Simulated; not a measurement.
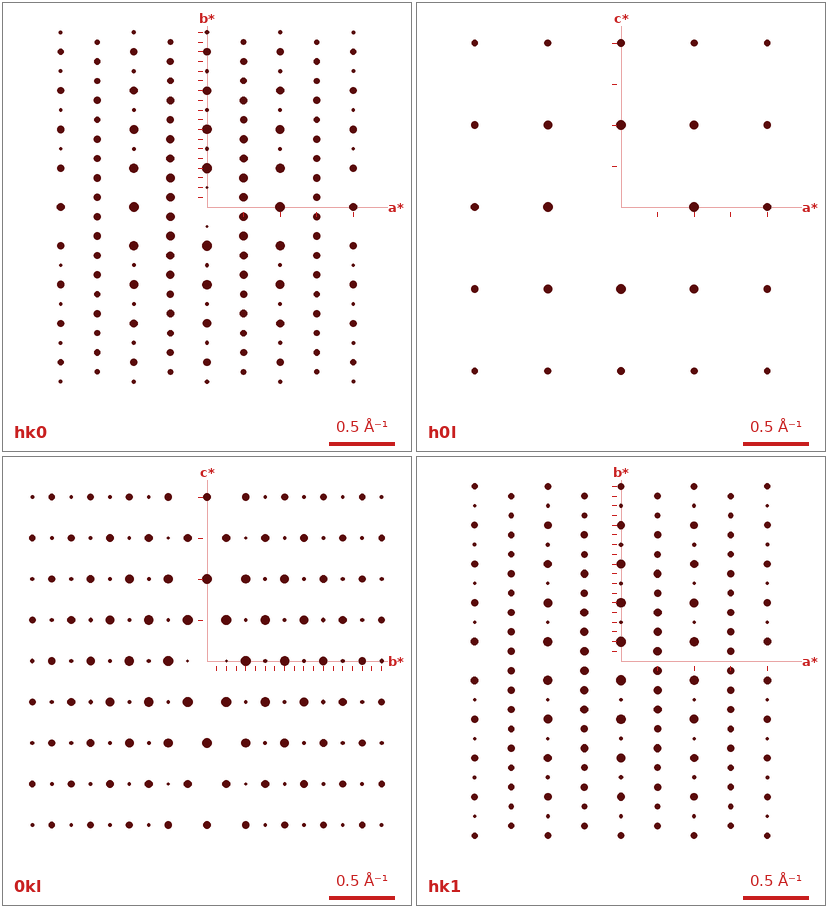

Simulated precession-type sections (X-rays; kinematic intensities, B = 0.5 Å²). The ticks mark integer indices of the conventional cell.

The compound is CmB. Structure: the geometry relaxed at fixed volume with DFT PBE, scalar-relativistic, plane waves, PAW; the starting structure was generated, so it need not be a known form of this composition.

> Read the reciprocal cell and give the direct cell.

a* = 0.282, b* = 0.075, c* = 0.316 Å⁻¹; the cell is orthorhombic with a = 3.55 Å, b = 13.38 Å, c = 3.17 Å.

> List the systematic absences.

Reflections are present only under these conditions. hkl: h + k = 2n; hk0: h + k = 2n; h0l: h = 2n, l = 2n; 0kl: k = 2n; h00: h = 2n; 0k0: k = 2n; 00l: l = 2n. The lattice is C-centred (C). A few very weak reflections are below the display threshold.

> Which space groups fit?

The intensities have Laue symmetry mmm (the hk0 layer shows 2mm, hk1 shows 2mm). With these conditions the candidates are Cmc2_1 (No. 36), C2cm (No. 40), Cmcm (No. 63) (symbols for these axes; some are non-standard settings). Diffraction geometry alone does not choose among them; the structure has Cmcm.

Run time: the PBE fixed-volume relaxation behind this (4 atoms in its input) took 6.2 min of wall time on 2 threads (processor not recorded). The program was a development build.
